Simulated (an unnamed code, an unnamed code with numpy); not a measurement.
# GaP: band edges, effective masses and transport, part 2 of 2

Wanted: the gap, valleys, effective masses and constant-relaxation-time transport of GaP.

unnamed code; DFT r2SCAN, scalar-relativistic, plane waves, PAW; PAW set soft_1.

So far, gap on the ground-state mesh (eV): step 2 (a first look on a coarse mesh) 1.91; step 3 (relaxing cell and atoms, k-mesh 8×8×8, smearing width 0.02 eV) 1.90. The relaxed cell has a = 5.452 Å (conventional setting).

## Step 7: Locating the extrema

input.yaml

```yaml
crystal:
  lattice:
    - [0.0, 2.7257815497, 2.7257815497]
    - [2.7257815497, 0.0, 2.7257815497]
    - [2.7257815497, 2.7257815497, 0.0]
  atoms:
    - { symbol: Ga, position: [0.0, 0.0, 0.0] }
    - { symbol: P, position: [0.25, 0.25, 0.25] }
kpoints:
  mp_grid: { grid: [8, 8, 8] }
hamiltonian:
  xc: r2scan
  pseudopotentials: { kind: paw, paw: { folder: soft_1 } }
scf:
  occupations: { method: gaussian, width: 0.01 }
  n_extra_bands: 8
output:
  eigenvalues: true
  eigenstates:
    kpoints:
      - [0.0, 0.425982477, 0.425982477]
      - [0.0, 0.434001231, 0.434001231]
      - [0.008018754, 0.425982477, 0.434001231]
      - [0.008018754, 0.434001231, 0.425982477]
      - [0.005670115, 0.431652592, 0.437322707]
      - [-0.005670115, 0.431652592, 0.425982477]
      - [0.005670115, 0.437322707, 0.431652592]
      - [-0.005670115, 0.425982477, 0.431652592]
      - [0.01134023, 0.431652592, 0.431652592]
      - [0.0, 0.420312362, 0.431652592]
      - [0.0, 0.417963723, 0.417963723]
      - [-0.008018754, 0.425982477, 0.417963723]
      - [-0.008018754, 0.417963723, 0.425982477]
      - [-0.005670115, 0.420312362, 0.414642247]
      - [0.005670115, 0.420312362, 0.425982477]
      - [-0.005670115, 0.414642247, 0.420312362]
      - [0.005670115, 0.425982477, 0.420312362]
      - [-0.01134023, 0.420312362, 0.420312362]
      - [0.0, 0.431652592, 0.420312362]
checkpoint:
  read: start.run
  write: ck
  compress: false
  write_wavefunctions: false
  write_every: 100000
```

Command:

```console
$ dft run input.yaml --threads 4 --pin off --max-ram 16384MiB --backend cpu --events-out ev --progress --plain --runs-dir out
```

Numbers of over 12 decimals in the logs are rounded to 6 here.

Output:

```text
[...]
Crystal: 2 atoms, lattice volume = 40.504 Å³
Basis set: ecut = 500 eV, 965 PW (Γ), exchange–correlation on 120×120×120 points (64 copies of the dense FFT grid, shifted against one another)
Bands: 17, of which v1, the nominal top of the filled ones, is band 9 counted from 1 (8 counted from 0)
Symmetry: 24 space group operations
[...]
k-points: 29 of 512 (time reversal used)
[...]
--- Band table (eV; the first three rows and the last of 29) ---
  k-point 0: bands = [... 5 lower, -6.1430, 6.8765, 6.8765, 6.8765, 9.2379, 11.0505, 11.0505, 11.0505, ... 4 higher]
  k-point 1: bands = [... 5 lower, -5.9293, 5.2533, 6.6376, 6.6376, 9.7679, 11.4165, 11.4165, 11.7344, ... 4 higher]
  k-point 2: bands = [... 5 lower, -5.3269, 2.9126, 6.1851, 6.1851, 9.4212, 11.9463, 11.9463, 13.7633, ... 4 higher]
  k-point 28: bands = [... 5 lower, -2.9545, 0.1454, 3.1676, 3.3376, 11.9095, 12.1705, 13.4195, 13.4591, ... 4 higher]
[key lines of the parts left out:]
SCF converged after 3 iterations
Free energy (F): -4550.489956 eV
Fermi energy:    7.824960 eV
```

Elapsed: 1.7 s, on 4 threads of Arm Neoverse V1, shared host; peak memory 0.39 GiB.

## Step 8: Effective masses

The curvature is taken from levels at small steps around each extremum, in 13 directions and at two step lengths.

input.yaml, the sections that differ from step 7:

```yaml
output:
  eigenvalues: true
  eigenstates:
    kpoints:
      - [0.0, 0.425262247, 0.425262247]
      - [0.0, 0.42873282, 0.42873282]
      - [0.003470573, 0.425262247, 0.42873282]
      - [0.003470573, 0.42873282, 0.425262247]
      - [0.002454066, 0.427716313, 0.430170378]
      - [-0.002454066, 0.427716313, 0.425262247]
      - [0.002454066, 0.430170378, 0.427716313]
      - [-0.002454066, 0.425262247, 0.427716313]
      [... 204 more points cut here ...]
# crystal, kpoints, hamiltonian, scf, checkpoint: as in step 7
```

Output:

```text
[...]
Crystal: 2 atoms, lattice volume = 40.504 Å³
Basis set: ecut = 500 eV, 965 PW (Γ), exchange–correlation on 120×120×120 points (64 copies of the dense FFT grid, shifted against one another)
Bands: 17, of which v1, the nominal top of the filled ones, is band 9 counted from 1 (8 counted from 0)
Symmetry: 24 space group operations
[...]
k-points: 29 of 512 (time reversal used)
[...]
SCF iter   3: F=-4550.489956 eV  HF=-4550.489956 eV  |F-HF|=7.79e-10  |Δ(HF+E_count)|=   1.43e-9  Δρ=2.06e-6  dr2=1.21e-9  dr2_τ=4.10e-11  ethr=2.51e-11  ⟨swp⟩=1.0  Hψ=1344  notcnv=0
SCF 1 converged in 3 iterations: F = -4550.489956 eV  dr2 = 1.21e-9
[...]
SCF converged after 3 iterations
Free energy (F): -4550.489956 eV
[...]
Internal energy: -4550.489956 eV  (E = F + TS)
E sigma→0 (E₀):  -4550.489956 eV
Fermi energy:    7.824960 eV
[...]
--- Band table (eV; the first three rows and the last of 29) ---
  k-point 0: bands = [... 5 lower, -6.1430, 6.8765, 6.8765, 6.8765, 9.2379, 11.0505, 11.0505, 11.0505, ... 4 higher]
  k-point 1: bands = [... 5 lower, -5.9293, 5.2533, 6.6376, 6.6376, 9.7679, 11.4165, 11.4165, 11.7344, ... 4 higher]
  k-point 2: bands = [... 5 lower, -5.3269, 2.9126, 6.1851, 6.1851, 9.4212, 11.9463, 11.9463, 13.7633, ... 4 higher]
  k-point 28: bands = [... 5 lower, -2.9545, 0.1454, 3.1676, 3.3376, 11.9095, 12.1705, 13.4195, 13.4591, ... 4 higher]
```

Run time: 5.2 s. Hardware: 4 threads; peak memory 0.42 GiB.

Numbers from this step:

- gap: 1.846 eV
- least direct gap at the extrema: 2.361 eV

Principal masses from central differences at 0.008 and 0.03 1/Å; none where several bands meet, where no mass tensor could be fitted or where the gap at the point is too small for a parabola. Band extrema:

```csv
band,point,k1,k2,k3,valleys in the zone,degeneracy,E - E_VBM (eV),direct gap there (eV),m1 (m_e),m2 (m_e),m3 (m_e),DOS mass of one valley (m_e),conductivity mass (m_e),non-parabolicity (1/eV)
conduction,Γ-X 0.85,0,0.4253,0.4253,6,1,1.846,4.549,0.225,0.225,1.03,0.374,0.305,-
conduction,L,0,0,-0.5,4,1,2.043,3.213,0.139,0.139,1.7,0.321,0.201,-
conduction,Γ,0,0,0,1,1,2.361,2.361,0.132,0.132,0.132,0.132,0.132,-
valence,Γ,0,0,0,1,3,0,2.361,-,-,-,-,-,-
```

Cartesian directions of the cell. Directional masses, by row:

```csv
band,point,branch from the edge,offset from the edge (eV),m along 100 (m_e),m along 010 (m_e),m along 001 (m_e),m along 110 (m_e),m along 101 (m_e),m along 011 (m_e),m along 111 (m_e)
conduction,Γ-X 0.85,1,0,1.03,0.225,0.225,0.369,0.369,0.226,0.305
conduction,L,1,0,0.201,0.201,0.201,0.357,0.139,0.139,0.155
conduction,Γ,1,0,0.132,0.132,0.132,0.132,0.132,0.132,0.132
valence,Γ,1,0,0.368,0.368,0.368,2.58,2.58,2.58,0.859
valence,Γ,2,0,0.368,0.368,0.368,0.368,0.368,0.368,0.859
valence,Γ,3,0,0.126,0.126,0.126,0.0972,0.0972,0.0972,0.0904
```

Band alignment, in eV, zero at the valence-band maximum:

```csv
,energy (eV)
conduction Γ-X 0.85,1.85
conduction L,2.04
conduction Γ,2.36
valence Γ,0.00
valence Γ,0.00
valence Γ,0.00
```

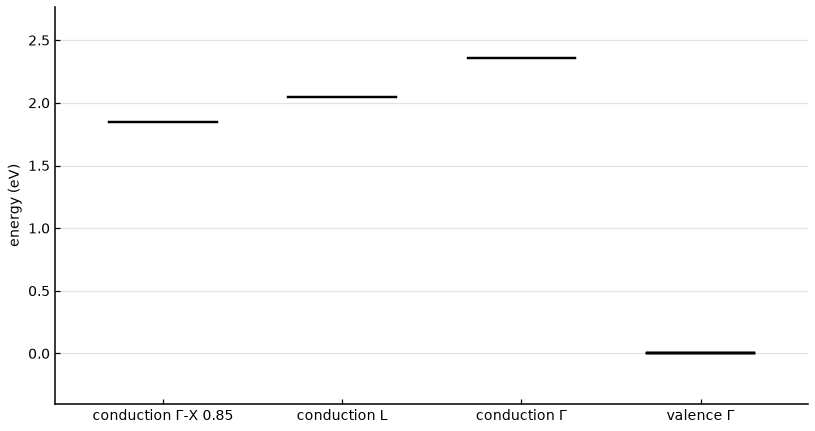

Band alignment.

The refined gap is 1.846 eV, 51 meV under the value on the ground-state mesh, which misses an extremum. The valence top is threefold here, which spin–orbit coupling would split.

## Step 9: Boltzmann transport at constant relaxation time

The bands are interpolated by star functions and summed on a fine mesh. With rigid bands and one relaxation time τ, the Seebeck coefficient is free of τ and the conductivities scale with it.

This step: DFT r2SCAN, scalar-relativistic, plane waves, PAW; PAW set soft_1 (unnamed code with numpy post-processing).

This step gave:

- hole density-of-states mass at 300 K: 1.2 m_e, all valleys
- electron density-of-states mass at 300 K: 1.24 m_e, all valleys; rough where light
- gap used: 1.846 eV

Rigid bands, constant relaxation time; rows that the mesh does not resolve are left out; x, y and z agree. Transport, by row, the first 40 of 48 rows:

```csv
T (K),"doping (cm^-3, + holes)",mu - E_VBM (eV),S x (uV/K),sigma/tau x (1/(Ω m s)),kappa_e/tau x (W/(m K s)),S² sigma/tau x (W/(m K² s)),"R_H, B along z (cm³/C)",Lorenz number (1e-8 V²/K²),conductivity mass (m_e),minority/majority carriers,mean S with tau ~ 1/DOS (uV/K)
300,-1.00e21,2.09,-57.8,6.76e19,5.04e14,2.26e11,-0.00404,2.48,0.417,2.60e-37,-26.1
300,-3.00e20,1.962,-82.9,2.17e19,1.49e14,1.49e11,-0.0159,2.3,0.39,1.20e-34,-47.4
300,-1.00e20,1.895,-145.9,7.92e18,4.69e13,1.69e11,-0.0515,1.97,0.356,4.80e-33,-106.7
300,-3.00e19,1.849,-237,2.47e18,1.35e13,1.39e11,-0.175,1.83,0.343,9.50e-32,-193.3
300,-1.00e19,1.816,-327.9,8.32e17,4.44e12,8.94e10,-0.527,1.78,0.339,1.00e-30,-282.5
300,-3.00e18,1.783,-430.3,2.51e17,1.33e12,4.64e10,-1.76,1.76,0.337,1.20e-29,-384.3
300,-1.00e18,1.755,-524.5,8.36e16,4.41e11,2.30e10,-5.28,1.76,0.337,1.10e-28,-478.4
300,-1.00e17,1.695,-722.8,8.37e15,4.41e10,4.37e9,-52.8,1.75,0.337,1.10e-26,-676.5
300,1.00e17,0.1498,745.7,6.69e15,4.04e10,3.72e9,66.5,2.02,0.421,1.10e-26,667.3
300,1.00e18,0.09,547.6,6.70e16,4.04e11,2.01e10,6.64,2.01,0.421,1.10e-28,469.4
300,3.00e18,0.0611,453.5,2.01e17,1.21e12,4.14e10,2.2,2.01,0.42,1.20e-29,375.8
300,1.00e19,0.0283,351.7,6.76e17,4.03e12,8.35e10,0.654,1.99,0.417,1.00e-30,276
300,3.00e19,-0.0047,261.8,2.06e18,1.20e13,1.41e11,0.212,1.95,0.411,9.40e-32,193.1
300,1.00e20,-0.0494,168.6,7.07e18,3.98e13,2.01e11,0.0595,1.88,0.399,5.00e-33,125.1
300,3.00e20,-0.1125,89.1,2.13e19,1.30e14,1.69e11,0.0184,2.03,0.396,1.40e-34,70
300,1.00e21,-0.254,39.5,6.39e19,4.59e14,1.00e11,0.0051,2.39,0.441,1.80e-37,20.4
600,-1.00e21,2.076,-107.2,6.92e19,1.00e15,7.95e11,-0.00415,2.41,0.407,3.90e-19,-56.5
600,-3.00e20,1.94,-162.1,2.13e19,3.02e14,5.59e11,-0.0151,2.37,0.397,1.80e-17,-102.1
600,-1.00e20,1.856,-237.3,7.38e18,9.72e13,4.16e11,-0.048,2.19,0.382,2.80e-16,-178.1
600,-3.00e19,1.784,-334,2.26e18,2.86e13,2.52e11,-0.163,2.11,0.375,3.80e-15,-274.8
600,-1.00e19,1.724,-426.6,7.56e17,9.46e12,1.38e11,-0.493,2.09,0.373,3.60e-14,-367.4
600,-3.00e18,1.661,-529.7,2.27e17,2.83e12,6.38e10,-1.65,2.08,0.372,4.10e-13,-470.4
600,-1.00e18,1.603,-624.1,7.58e16,9.43e11,2.95e10,-4.94,2.07,0.372,3.70e-12,-564.8
600,-1.00e17,1.484,-822.5,7.58e15,9.43e10,5.13e9,-49.4,2.07,0.371,3.70e-10,-763.2
600,1.00e17,0.3611,829.5,6.89e15,7.09e10,4.74e9,58.1,1.71,0.409,3.70e-10,776.9
600,1.00e18,0.2419,631.2,6.89e16,7.09e11,2.75e10,5.81,1.71,0.409,3.70e-12,578.7
600,3.00e18,0.1848,536.6,2.07e17,2.13e12,5.95e10,1.93,1.71,0.409,4.10e-13,484.4
600,1.00e19,0.1216,433.1,6.90e17,7.11e12,1.29e11,0.579,1.72,0.409,3.60e-14,381.8
600,3.00e19,0.0619,339.2,2.07e18,2.14e13,2.38e11,0.192,1.72,0.408,3.80e-15,290.4
600,1.00e20,-0.0102,238.1,6.91e18,7.31e13,3.92e11,0.0563,1.76,0.408,2.80e-16,196
600,3.00e20,-0.0942,150.9,2.05e19,2.33e14,4.67e11,0.0181,1.9,0.413,1.80e-17,117
600,1.00e21,-0.245,78.5,6.33e19,8.45e14,3.90e11,0.00509,2.22,0.445,3.00e-19,47.4
900,-1.00e21,2.054,-148.4,7.04e19,1.46e15,1.55e12,-0.00419,2.3,0.4,6.60e-13,-88.1
900,-3.00e20,1.901,-222.6,2.12e19,4.47e14,1.05e12,-0.0147,2.34,0.398,1.60e-11,-151
900,-1.00e20,1.796,-305.3,7.19e18,1.49e14,6.70e11,-0.0454,2.3,0.392,1.90e-10,-232.4
900,-3.00e19,1.695,-404.5,2.17e18,4.45e13,3.56e11,-0.153,2.28,0.389,2.30e-9,-331.4
900,-1.00e19,1.608,-497.8,7.26e17,1.48e13,1.80e11,-0.461,2.27,0.388,2.10e-8,-424.7
900,-3.00e18,1.514,-601.1,2.18e17,4.44e12,7.88e10,-1.54,2.27,0.388,2.40e-7,-528
900,-1.00e18,1.428,-695.6,7.27e16,1.48e12,3.52e10,-4.62,2.27,0.388,2.10e-6,-622.5
900,-1.00e17,1.249,-893.5,7.27e15,1.56e11,5.81e9,-46.2,2.39,0.388,2.10e-4,-820.3
```

Mean of the diagonal. Table of Seebeck coefficient by p-type doping:

```csv
p-type doping (cm^-3),300 K (μV/K),600 K (μV/K),900 K (μV/K)
1.0e17,746,830,877
1.0e18,548,631,679
3.0e18,454,537,585
1.0e19,352,433,481
3.0e19,262,339,387
1.0e20,169,238,285
3.0e20,89.1,151,196
1.0e21,39.5,78.5,113
```

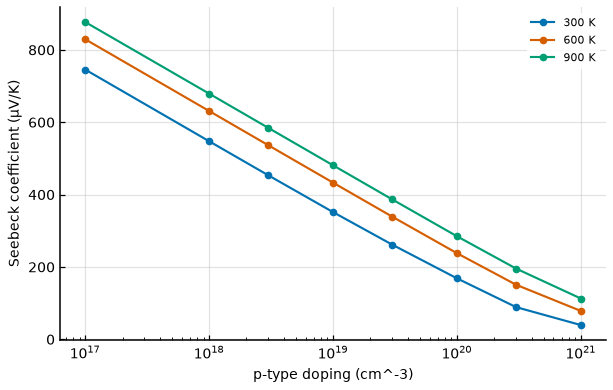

Seebeck coefficient, plotted against p-type doping.

The density of states by energy, zero at the valence-band maximum; read off at these points:

```csv
energy (eV),density of states (states/eV/cell)
-1.500,1.18
-1.440,1.33
-1.250,1.22
-1.000,0.811
-0.750,0.549
-0.500,0.365
-0.250,0.237
0.000,0.014
0.250,0
0.500,0
0.750,0
1.000,0
1.250,0
1.500,0
1.750,0
2.000,0.169
2.250,0.489
2.500,0.682
2.750,1.03
3.000,1.48
3.120,1.88
3.250,1.76
```

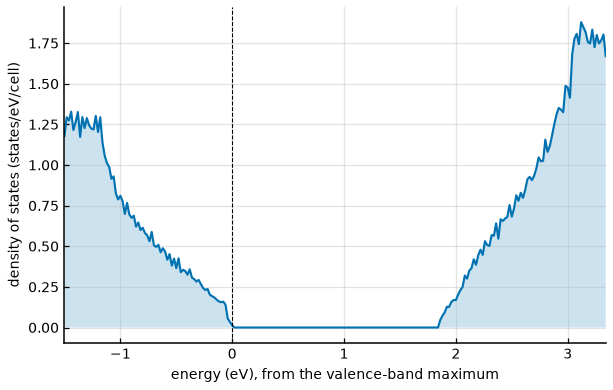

Density of states, plotted against energy.

Settings: bands on 18×18×18 points, 1247 star functions (5 a point), sums on 108×108×108; no shift of the gap.

The thermal density-of-states mass of electrons, 1.2 mₑ, agrees with 1.2 mₑ from the curvature and the valley count.

## Step 10: Outcome

| Item | Value |
| --- | --- |
| gap | 1.846 eV, indirect |
| valence-band maximum | Γ |
| conduction-band minimum | Γ–X at 0.85 |
| electron masses (mₑ) | 0.225, 0.225, 1.03 |
| electron valleys | 6 |
| hole masses along [100], from the top branch down (mₑ) | 0.368, 0.368, 0.126 |
| hole masses along [111], from the top branch down (mₑ) | 0.859, 0.859, 0.0904 |
| Seebeck coefficient at 300 K, n-type 1e19 cm⁻³ (x, y, z) | -328, -328, -328 µV/K |
| Seebeck coefficient at 300 K, p-type 1e19 cm⁻³ (x, y, z) | 352, 352, 352 µV/K |

What this shows: GaP has an indirect gap of 1.85 eV at this level, from Γ to Γ–X at 0.85, with conductivity masses of 0.30 mₑ (from the curvature) for electrons and 0.42 mₑ (thermal average) for holes. The conduction valley is strongly anisotropic: its heaviest mass is 4.6 times its lightest. A second conduction valley lies only 0.197 eV higher and fills at high doping or temperature. The valence top is 3-fold degenerate, so holes have several branches whose masses depend on direction. Spin–orbit coupling, left out here, would split a branch off, which lowers the hole density of states and the p-type Seebeck coefficient. At 1e20 cm⁻³ and 300 K the power factor over τ is larger for holes, by a factor of 1.2; equal relaxation times are assumed, which favours heavy bands. Between 1e17 and 1e18 cm⁻³ the Seebeck coefficient of holes falls by 198 µV/K, the (k/e) ln 10 = 198 µV/K a decade of a non-degenerate gas. Semilocal functionals usually give gaps that are too small, and light masses that are too light along with them. Spin–orbit coupling is left out, which can shift and split bands of the heavier elements. The PAW files were made for PBE, whichever functional acts on the valence electrons.

[Launcher and loader lines and one remark on files are left out of these logs.]

[Logs are printed without paths, hosts, clocks, repeated set-up lines and the standing remarks that a program may print on its own settings, such as how far it seeks lower states.]

[Hosts, paths, dates, database ids (printed as entryN), source tags and the programs' standing remarks are cut or masked in the printed files.]
